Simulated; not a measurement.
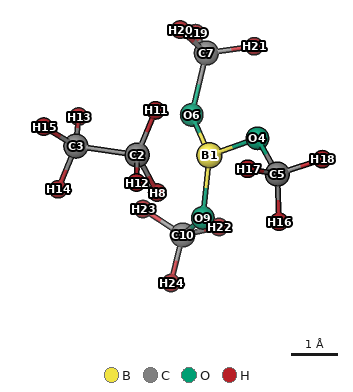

This is the input geometry for a relaxation of C₅H₁₅BO₃ (started from a transition state, displaced along its imaginary mode). A ball-and-stick model, seen at a tilt.

Level of theory: RKS PBE0-D4/def2-TZVP.

Input file:
```yaml
crystal:
  periodic: [false, false, false]
  atoms:
    - {symbol: B, position_ang: [-0.495796, -0.047165, -0.380525]}
    - {symbol: C, position_ang: [1.439558, -0.178138, 0.265320]}
    - {symbol: C, position_ang: [1.712720, 0.267634, 1.683298]}
    - {symbol: O, position_ang: [-0.368804, 0.048822, -1.768517]}
    - {symbol: C, position_ang: [0.149052, -0.992460, -2.545034]}
    - {symbol: O, position_ang: [-0.946907, 1.068775, 0.284362]}
    - {symbol: C, position_ang: [-0.899926, 2.363169, -0.276637]}
    - {symbol: H, position_ang: [0.586545, -0.894924, 0.380265]}
    - {symbol: O, position_ang: [-0.863561, -1.313603, 0.177836]}
    - {symbol: C, position_ang: [-1.719552, -1.364830, 1.305386]}
    - {symbol: H, position_ang: [1.619677, 0.675271, -0.441692]}
    - {symbol: H, position_ang: [2.108295, -0.969428, -0.087116]}
    - {symbol: H, position_ang: [1.052158, 1.089862, 1.970162]}
    - {symbol: H, position_ang: [1.532026, -0.557621, 2.369908]}
    - {symbol: H, position_ang: [2.745291, 0.595888, 1.813954]}
    - {symbol: H, position_ang: [-0.235713, -1.963647, -2.227767]}
    - {symbol: H, position_ang: [1.245315, -1.010865, -2.487494]}
    - {symbol: H, position_ang: [-0.131697, -0.820100, -3.584508]}
    - {symbol: H, position_ang: [-1.498607, 3.022605, 0.350876]}
    - {symbol: H, position_ang: [0.125724, 2.751834, -0.308311]}
    - {symbol: H, position_ang: [-1.301391, 2.370939, -1.293463]}
    - {symbol: H, position_ang: [-2.727990, -1.106191, 0.982086]}
    - {symbol: H, position_ang: [-1.412878, -0.658305, 2.093316]}
    - {symbol: H, position_ang: [-1.713739, -2.377522, 1.724397]}
basis:
  gaussian: {orbitals: def2-TZVP}
hamiltonian: {xc: pbe0, dispersion: d4}
relax: {f_tol: 0.005, max_steps: 200}
```

Command:
```bash
dft run in.yaml --threads 4 --pin off --events-out ev --progress --plain --max-ram 66560MiB --backend cuda --devices 0, --max-vram 37GiB
```

**Where does the relaxation end?**

The energy falls by 48.1 kcal/mol in 25 accepted moves (28 points after the start). The largest force component goes from 2.2 to 0.0025 eV/Å. The line search rejected the trial steps at points 11, 12, 27 of the run, counted from 0. The forces were under the threshold at step 25 (counted from 0), but the run went on from there. The atom that moves furthest after the best rigid fit is H12 (1.28 Å). By element the largest moves are H 1.28 Å, C 0.78 Å, B 0.58 Å, O 0.55 Å. Near-neighbour distances that change, for instance: B1–H8 1.571 → 3.021 Å, B1–C2 2.044 → 3.399 Å, B1–O9 1.432 → 1.363 Å, B1–O4 1.397 → 1.362 Å. Among the angles between lasting bonds that change: H8–C2–H11 132.3° → 107.4°, H8–C2–H12 92.0° → 107.5°, C3–C2–H8 103.3° → 111.4°.

The structure at the end:

```xyz
24

B    -1.0270   -0.0273   -0.6188
C     2.1367   -0.3453    0.5838
C     1.8425    0.4624    1.8362
O    -0.4973    0.1248   -1.8647
C    -0.1949   -1.0087   -2.6498
O    -1.2803    1.0684    0.1516
C    -0.9519    2.3581   -0.3187
H     1.4984   -1.2303    0.5212
O    -1.3093   -1.2730   -0.1442
C    -1.8289   -1.4373    1.1580
H     1.9671    0.2442   -0.3209
H     3.1745   -0.6867    0.5631
H     0.8055    0.8052    1.8521
H     2.0105   -0.1290    2.7398
H     2.4833    1.3453    1.9003
H    -1.0719   -1.6472   -2.7826
H     0.5993   -1.6037   -2.1902
H     0.1432   -0.6545   -3.6240
H    -1.3255    3.0796    0.4084
H     0.1311    2.4769   -0.4148
H    -1.4084    2.5563   -1.2915
H    -2.7297   -0.8369    1.3072
H    -1.0929   -1.1491    1.9139
H    -2.0744   -2.4921    1.2845
```

The end point in the same view:

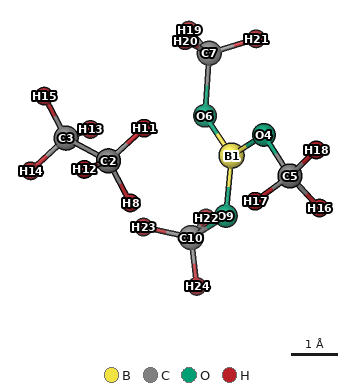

Time and hardware: the PBE0-D4/def2-TZVP run behind this (24 atoms in its input) took 98 s (wall time) on one NVIDIA H100 GPU, with 4 threads (processor not recorded). The GPU was shared, so the time is rough. The program was a development build.
